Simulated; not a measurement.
# A hop: V_Mg in MgS

A Mg vacancy in MgS (F4̄3m), in a supercell of 54 atoms with charge −2. A path for a Mg atom between two relaxed sites was found by the nudged elastic band method with five images, the highest of which climbs to the saddle (PBEsol). Points are images; the line only guides the eye.

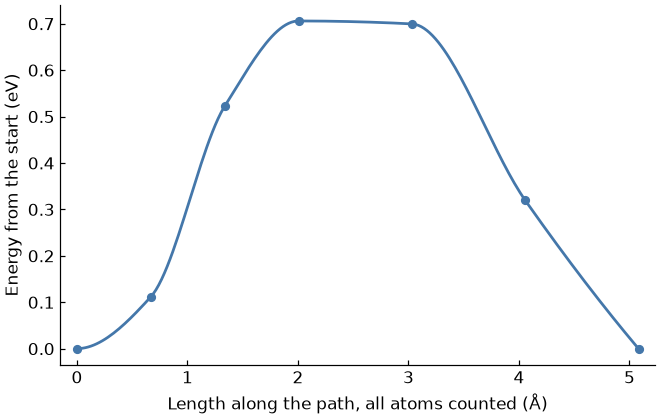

The barrier is 0.71 eV, the same both ways to within 0.01 eV. At the highest image the moving Mg atom is 2.34 Å from its nearest neighbour, an S atom, against 2.37 Å at the start. With an assumed attempt frequency of 10¹³ per second, that means about 14 hops per second at 300 K. Charged cells stand in a uniform background. The host's structure is taken as given; whether MgS has it at room conditions isn't tested.

Values given without a source come from calculations.

Run time: 17 min on 4 threads of Arm Neoverse V1, shared host (nudged elastic band, PBEsol, Mg26S27, 53 atoms, charge -2, k-mesh 1×1×1, cutoff 420 eV).
